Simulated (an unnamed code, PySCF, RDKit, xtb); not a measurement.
# Which structure has the formula [LiAlSi2H3]−?, part 3 of 3

Given the formula [LiAlSi2H3]− (charge -1) and nothing else, which arrangement of the atoms is the most stable in the gas at 400 K, and what are its properties?

xtb, the unnamed code and PySCF; isolated molecules.

## (15) Frequencies after a tight-binding relaxation (GFN2-xTB)

The input, start.xyz:

```xyz
7
c095ar
Al    -1.202184    -0.964668    -0.200896
Li    -1.696286     1.744943    -0.247271
Si    -4.366229     1.964765    -0.514702
Si    -3.490409     0.027851    -0.425264
H     -0.909217    -1.741568     1.188636
H     -0.388344     0.529247    -0.117963
H     -0.643438    -1.736505    -1.509443
```

Started as:

```
$ xtb start.xyz --gfn 2 --ohess tight --chrg -1
```

Output (excerpt; [...] marks lines left out):

```text
[...]
         ::                     SUMMARY                     ::
         :::::::::::::::::::::::::::::::::::::::::::::::::::::
         :: total energy              -6.432070881711 Eh    ::
         :: gradient norm              0.000161433200 Eh/a0 ::
         :: HOMO-LUMO gap              1.559884208921 eV    ::
         ::.................................................::
         :: SCC energy                -6.480965389678 Eh    ::
         :: -> isotropic ES            0.134149992635 Eh    ::
         :: -> anisotropic ES         -0.026974762588 Eh    ::
         :: -> anisotropic XC         -0.024197872047 Eh    ::
         :: -> dispersion             -0.009254248887 Eh    ::
         :: repulsion energy           0.048894507967 Eh    ::
         :: add. restraining           0.000000000000 Eh    ::
         :: total charge              -1.000000000000 e     ::
         :::::::::::::::::::::::::::::::::::::::::::::::::::::
[...]
          | TOTAL ENERGY               -6.432070881563 Eh   |
          | TOTAL ENTHALPY             -6.404310005530 Eh   |
          | TOTAL FREE ENERGY          -6.443132693982 Eh   |
          | GRADIENT NORM               0.000161376498 Eh/α |
[...]
```

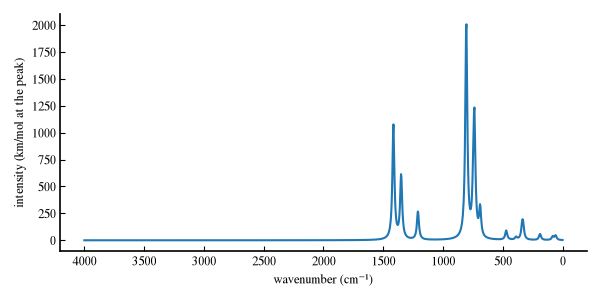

Harmonic infrared spectrum, unscaled, lines broadened by 10 cm⁻¹.

## (16) Electronic excitations (TD-PBE0/def2-SVPD)

An in-house driver calls PySCF's response routines at TD-PBE0/def2-SVPD; it has no typed input.

Output:

```text
coarse grid: 7808 points
cycle   1  E = -829.9756759468  dE = -8.587e-02  |g| = 2.885e-01  |ddm| = 2.816e+00
cycle   2  E = -829.9551276861  dE =  2.055e-02  |g| = 3.590e-01  |ddm| = 1.953e+00
cycle   3  E = -830.0043670397  dE = -4.924e-02  |g| = 1.885e-01  |ddm| = 1.074e+00
cycle   4  E = -830.0215414459  dE = -1.717e-02  |g| = 4.341e-02  |ddm| = 3.732e-01
cycle   5  E = -830.0225064332  dE = -9.650e-04  |g| = 7.814e-03  |ddm| = 1.055e-01
cycle   6  E = -830.0225389887  dE = -3.256e-05  |g| = 2.911e-03  |ddm| = 2.328e-02
cycle   7  E = -830.0225434559  dE = -4.467e-06  |g| = 6.292e-04  |ddm| = 6.811e-03
final grid: 62712 points
cycle   8  E = -830.1239514802  dE = -1.285e-05  |g| = 1.056e-03  |ddm| = 3.969e-02
cycle   9  E = -830.1239514887  dE = -8.489e-09  |g| = 1.117e-03  |ddm| = 4.312e-03
cycle  10  E = -830.1239518710  dE = -3.823e-07  |g| = 7.077e-04  |ddm| = 2.919e-03
cycle  11  E = -830.1239521124  dE = -2.414e-07  |g| = 1.956e-04  |ddm| = 1.441e-03
cycle  12  E = -830.1239521322  dE = -1.979e-08  |g| = 3.507e-05  |ddm| = 4.005e-04
cycle  13  E = -830.1239521330  dE = -7.274e-10  |g| = 1.249e-05  |ddm| = 1.215e-04
converged SCF energy = -830.1239521330

Static polarisability (au): isotropic 161.848, principal 128.980 137.069 219.495

Singlet excitations
state   eV       nm        f      main configurations
  1   1.6194    765.6   0.00643   H->L 0.95
  2   2.1715    571.0   0.00153   H-1->L 0.92
  3   2.6081    475.4   0.01213   H-2->L 0.83, H->L+2 0.16
  4   2.9225    424.2   0.02122   H->L+1 0.89
  5   3.1436    394.4   0.00178   H-1->L+2 0.91
  6   3.2419    382.4   0.02301   H-1->L+1 0.54, H->L+2 0.30
  7   3.5865    345.7   0.04099   H->L+3 0.75, H-2->L+1 0.12
  8   3.6075    343.7   0.06652   H-2->L+1 0.28, H-1->L+1 0.27, H->L+3 0.21

Triplet excitations (Tamm-Dancoff, eV): 1.3246 1.4145 1.9302
```

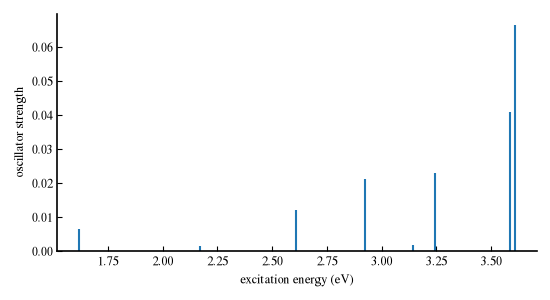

Vertical excitations as sticks.

The roots found:

```csv
excited state,energy (eV),strength
1,1.619,0.0064
2,2.171,0.0015
3,2.608,0.0121
4,2.922,0.0212
5,3.144,0.0018
6,3.242,0.0230
7,3.587,0.0410
8,3.607,0.0665
```

## (17) NMR shieldings (GIAO PBE0/pcSseg-1)

An in-house driver calls PySCF's response routines at GIAO PBE0/pcSseg-1; it has no typed input.

Output:

```text
coarse grid: 7808 points
cycle   1  E = -830.2997667920  dE = -7.874e-02  |g| = 2.792e-01  |ddm| = 2.566e+00
cycle   2  E = -830.2869382119  dE =  1.283e-02  |g| = 3.280e-01  |ddm| = 1.274e+00
cycle   3  E = -830.3189852323  dE = -3.205e-02  |g| = 2.043e-01  |ddm| = 8.741e-01
cycle   4  E = -830.3384577547  dE = -1.947e-02  |g| = 3.972e-02  |ddm| = 3.932e-01
cycle   5  E = -830.3391360626  dE = -6.783e-04  |g| = 7.893e-03  |ddm| = 7.764e-02
cycle   6  E = -830.3391646484  dE = -2.859e-05  |g| = 3.043e-03  |ddm| = 2.421e-02
cycle   7  E = -830.3391690993  dE = -4.451e-06  |g| = 3.782e-04  |ddm| = 6.452e-03
final grid: 62712 points
cycle   8  E = -830.3506401815  dE = -1.407e-05  |g| = 1.981e-03  |ddm| = 1.193e-02
cycle   9  E = -830.3506399144  dE =  2.671e-07  |g| = 1.580e-03  |ddm| = 4.037e-03
cycle  10  E = -830.3506396660  dE =  2.484e-07  |g| = 1.553e-03  |ddm| = 4.514e-03
cycle  11  E = -830.3506408273  dE = -1.161e-06  |g| = 1.090e-04  |ddm| = 2.659e-03
cycle  12  E = -830.3506408326  dE = -5.277e-09  |g| = 3.404e-05  |ddm| = 2.555e-04
cycle  13  E = -830.3506408331  dE = -5.342e-10  |g| = 8.293e-06  |ddm| = 8.669e-05
converged SCF energy = -830.3506408331

GIAO shielding tensors (ppm)
atom      isotropic    diamagn.    paramagn.     s11        s22        s33       span
  0 Al     486.498     793.931    -307.433    453.453    476.703    529.337     75.884
  1 Li      84.326     105.353     -21.027     75.367     76.418    101.194     25.826
  2 Si    -215.579     881.940   -1097.520   -827.637   -474.331    655.231   1482.868
  3 Si      10.695     885.779    -875.085   -568.649   -319.944    920.677   1489.325
  4 H       27.545      28.503      -0.958     24.569     26.353     31.711      7.142
  5 H       27.391      32.751      -5.360     25.378     25.949     30.845      5.467
  6 H       27.538      28.473      -0.935     24.564     26.353     31.698      7.134
```

Isotropic shieldings (absolute, not shifts):

```csv
atoms,shielding (ppm)
Al1,486.5
Li2,84.3
Si3,-215.6
Si4,10.7
H5,27.54
H6,27.39
H7,27.54
```

## (18) One electron fewer at the same geometry (PBE0/def2-TZVPD)

The input, input.yaml:

```yaml
crystal:
  periodic: [false, false, false]
  atoms:
    - symbol: Al
      position_ang: [-1.202184, -0.964668, -0.200896]
    - symbol: Li
      position_ang: [-1.696286, 1.744943, -0.247271]
    - symbol: Si
      position_ang: [-4.366229, 1.964765, -0.514702]
    - symbol: Si
      position_ang: [-3.490409, 0.027851, -0.425264]
    - symbol: H
      position_ang: [-0.909217, -1.741568, 1.188636]
    - symbol: H
      position_ang: [-0.388344, 0.529247, -0.117963]
    - symbol: H
      position_ang: [-0.643438, -1.736505, -1.509443]
basis:
  gaussian: {orbitals: def2-TZVPD}
magnetization: {spin_polarized: true, initial_magnetization: 1}
hamiltonian: {xc: pbe0}
```

Started as:

```
$ dft run input.yaml --threads 2 --pin off --max-ram 4350MiB --events-out events.jsonl --progress --plain --runs-dir runs
```

Output (excerpt; [...] marks lines left out):

```text
Warning: RAYON_NUM_THREADS=2 ignored (pool sized by the plan → 2); use --threads N
[... 2 set-up lines as earlier in the session ...]
[...]
1204 factors; their error is unknown
[...]
mean field -22593.84743358 eV, -830.3085785241 hartree, gradient 1.8e-5 eV, S^2 0.755273; 6 other end points of the search recorded, 0 dependent functions left out
reference -22593.84748206 eV, -830.3085803057 hartree; 24, 23 occupied and 149, 150 virtual orbitals, 1204 factors
Total energy: -22593.84748206 eV, -830.3085803057 hartree
```

Run time: 23 s. Hardware: 2 threads of Arm Neoverse V1, shared host; peak memory 0.73 GiB.

Difference from the parent: 2.67 eV.

## (19) The triplet at the same geometry (PBE0/def2-TZVPD)

The input, input.yaml:

```yaml
crystal:
  periodic: [false, false, false]
  atoms:
    - {symbol: Al, position_ang: [-1.202184, -0.964668, -0.200896]}
    - {symbol: Li, position_ang: [-1.696286, 1.744943, -0.247271]}
    - {symbol: Si, position_ang: [-4.366229, 1.964765, -0.514702]}
    - {symbol: Si, position_ang: [-3.490409, 0.027851, -0.425264]}
    - {symbol: H, position_ang: [-0.909217, -1.741568, 1.188636]}
    - {symbol: H, position_ang: [-0.388344, 0.529247, -0.117963]}
    - {symbol: H, position_ang: [-0.643438, -1.736505, -1.509443]}
basis:
  gaussian:
    orbitals: def2-TZVPD
total_charge: -1
magnetization:
  spin_polarized: true
  initial_magnetization: 2
hamiltonian:
  xc: pbe0
```

Started as:

```
$ dft run input.yaml --threads 2 --pin off --max-ram 4350MiB --events-out events.jsonl --progress --plain --runs-dir runs
```

Output (excerpt; [...] marks lines left out):

```text
Warning: RAYON_NUM_THREADS=2 ignored (pool sized by the plan → 2); use --threads N
[... 2 set-up lines as earlier in the session ...]
[...]
1204 factors; their error is unknown
[...]
mean field -22595.20470697 eV, -830.3584574014 hartree, gradient 9.0e-6 eV, S^2 2.014631; 6 other end points of the search recorded, 0 dependent functions left out
reference -22595.20475283 eV, -830.3584590867 hartree; 25, 23 occupied and 148, 150 virtual orbitals, 1204 factors
Total energy: -22595.20475283 eV, -830.3584590867 hartree
```

Wall time 34 s (2 threads of Arm Neoverse V1, shared host); peak memory 0.73 GiB.

It lies 1.31 eV above the singlet.

## (20) Stability of the closed-shell solution (PBE0/def2-SVP)

The input, run.py:

```python
from pyscf import gto, dft

system = gto.M(
    atom='''
Al    -1.202184    -0.964668    -0.200896
Li    -1.696286     1.744943    -0.247271
Si    -4.366229     1.964765    -0.514702
Si    -3.490409     0.027851    -0.425264
H     -0.909217    -1.741568     1.188636
H     -0.388344     0.529247    -0.117963
H     -0.643438    -1.736505    -1.509443
''',
    verbose=3,
    basis='def2-svp',
    max_memory=3100,
    spin=0,
    charge=-1,
)

mf = dft.RKS(system)
mf.xc = 'pbe0'
mf = mf.density_fit(auxbasis='def2-universal-jkfit')
mf.grids.level = 3
mf.max_cycle = 100
mf.kernel()
if not mf.converged:
    mf = mf.newton().run(mf.mo_coeff, mf.mo_occ)

energy = mf.e_tot
print('Final energy', energy)
mo_i, mo_e, stable_i, stable_e = mf.stability(internal=True, external=True, return_status=True)
print('stable: internal', stable_i, 'external', stable_e)
```

Started as:

```
$ OMP_NUM_THREADS=2 python run.py
```

Output:

```text
converged SCF energy = -830.114785327701
Final energy -830.114785327701
<class 'pyscf.df.df_jk.DFRKS'> wavefunction is stable in the internal stability analysis
<class 'pyscf.df.df_jk.DFRKS'> wavefunction is stable in the real -> complex stability analysis
<class 'pyscf.df.df_jk.DFRKS'> wavefunction is stable in the RHF/RKS -> UHF/UKS stability analysis
stable: internal True external True
```

## (21) Results

What follows sums up all 3 parts.

| quantity | value |
| --- | --- |
| lowest structure found | hydrogen-bridged, singlet, Cs |
| next finalist | [H]1[Li][SiH]2[Si][AlH]12 ‡, singlet, 8.9 kcal/mol higher in G |
| share at equilibrium, among the finalists | 100.0 % |
| funnel | 145 starts, 80 minima at GFN2-xTB, 20 screening runs, 4 rescued, 4 relaxed, 3 ranked |
| harmonic wavenumbers, lowest and highest (r2SCAN-D4/def2-SVPD) | 72 and 1798 cm⁻¹ |
| rotational constants, same geometry | 0.3869, 0.05945, 0.05273 cm⁻¹ |
| HOMO energy (PBE0/def2-TZVPD) | -1.14 eV |
| LUMO energy (PBE0/def2-TZVPD) | 1.66 eV |
| HOMO–LUMO gap (to an unbound level, set by the basis) (PBE0/def2-TZVPD) | 2.80 eV |
| lowest excitation (TD-PBE0/def2-SVPD) | 1.62 eV (f = 0.006) |
| strongest of the states computed, same level | 3.61 eV (f = 0.067) |
| lowest triplet excitation, same level, Tamm-Dancoff | 1.32 eV |
| vertical detachment energy | 2.67 eV |
| vertical triplet less singlet | +1.31 eV |

In words: The lowest structure found is a hydrogen-bridged structure, in which H6 bridges Al1 and Li2 (1.703 and 1.790 Å). Among the finalists first place is clear (8.9 kcal/mol); structures outside the list aren't covered. r2SCAN-D4/def2-SVPD, r2SCAN-D4/def2-SVPD, relaxed, HF/def2-SVPD and MP2/def2-SVPD already put its bonding pattern lowest among the structures in one piece. In an anion, excitations above the detachment energy lie in the continuum and hang on the basis, so they needn't be bound states. Lowest found is not proven lowest: the search is finite, and each finalist counts with one conformer. Patterns outside the rules of the enumeration were met only by chance.

‡ marks the bonded skeleton alone, with all bonds drawn single: no Lewis structure was assigned that passes a check against the bond lengths.
